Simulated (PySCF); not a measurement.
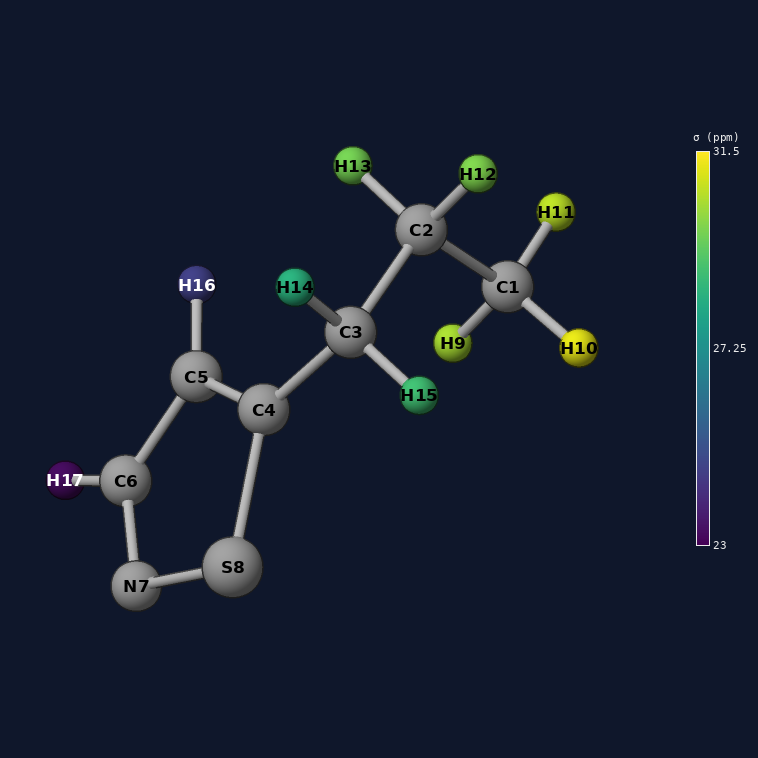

Atoms are coloured by their isotropic NMR shieldings (H only, the others grey). Geometry: an image of a reaction path computed with GFN2-xTB, not a minimum. Method: GIAO PBE0/pcSseg-1 NMR shielding, non-relativistic, gas phase (PySCF 2.14.0).

Q: Which H atom is the most shielded (lowest chemical shift)?

A: H10 (31.14 ppm).

Q: Which H atom is the least shielded (highest chemical shift)?

A: H17 (23.28 ppm).

Q: How wide is the range of H shifts?

A: 7.86 ppm.

List the isotropic NMR shieldings of the H atoms.

```json
{"atom": "H9", "σ (ppm)": "30.40"}
{"atom": "H10", "σ (ppm)": "31.14"}
{"atom": "H11", "σ (ppm)": "30.63"}
{"atom": "H12", "σ (ppm)": "29.85"}
{"atom": "H13", "σ (ppm)": "29.72"}
{"atom": "H14", "σ (ppm)": "28.42"}
{"atom": "H15", "σ (ppm)": "28.89"}
{"atom": "H16", "σ (ppm)": "24.65"}
{"atom": "H17", "σ (ppm)": "23.28"}
```

Timing: the PBE0/pcSseg-1 NMR shielding run behind this (17 atoms in its input) took 23 s of wall time on one thread of AMD EPYC 7B13, with a peak memory of 0.87 GiB. The host was shared, so the time is rough.
